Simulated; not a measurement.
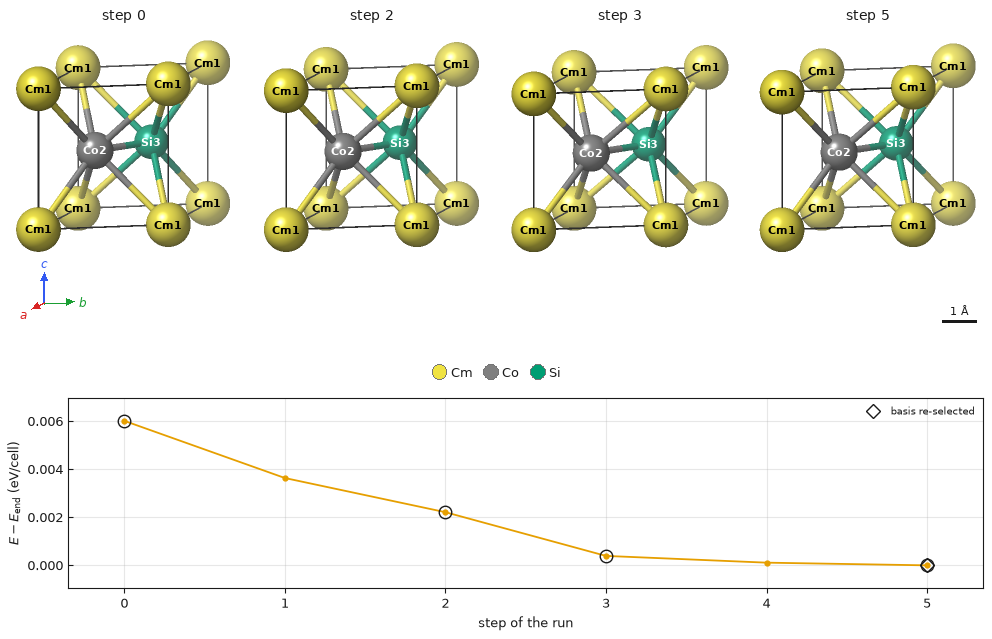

Frames of a relaxation of crystalline CmCoSi (built on the BaPtSb type) (coarse preliminary run), marked on the history of the run. Style: ball-and-stick. Shown: the cell of the calculation, slightly off an axis.

Case: volume 18.731 Å^3/atom.

The calculation used DFT LDA, scalar-relativistic, plane waves, PAW. (plane-wave cutoff 420 eV; k-point mesh 6 × 6 × 4; occupations gaussian; smearing width 0.05 eV; collinear spin; cell relaxed at fixed volume; force threshold 0.04 eV/Å; at most 40 steps)

> Describe the path.

The energy falls by 6.0 meV per cell of the calculation in 4 accepted moves (5 points after the start). All forces vanish by symmetry, so only the cell relaxes. Pressure: −8.50 GPa at the start and −9.40 GPa at the end. At 1 point the geometry stayed and the basis and grid were re-selected for the new cell (energy shift of 0.1 meV per cell of the calculation at most each time). The atoms keep their places relative to the cell (all moves are under 0.005 Å). The drawn cell changes at constant volume: a = b 3.926 → 3.970 Å (+1.1 %), c 4.211 → 4.117 Å (−2.2 %). Among the contacts that change: Co2–Si3 2.266 → 2.292 Å, Cm1–Co2 3.093 → 3.081 Å, Cm1–Si3 3.093 → 3.081 Å. The space group stays P-6m2 (No. 187). The run may lie on a higher electronic state than the lowest, so the end point isn't shown to be the ground-state structure. Cost: 26 s on 4 threads of Arm Neoverse N1, with other jobs on the host, peak memory 0.44 GiB. From step 0 to 2: energy −3.8 meV per cell of the calculation. From step 2 to 3: energy −1.8 meV per cell of the calculation. From step 3 to 5: energy −0.4 meV per cell of the calculation.

```csv
step,"E − E(0), meV/atom","pressure, GPa",note
0,0.00,-8.50,
1,-0.79,-8.72,
2,-1.27,-9.00,
3,-1.87,-9.79,
4,-1.97,-9.41,
5,-2.00,-9.40,"same geometry, new basis"
```

Limits of the set-up: the k-point mesh is coarse for a cell with partly filled bands.
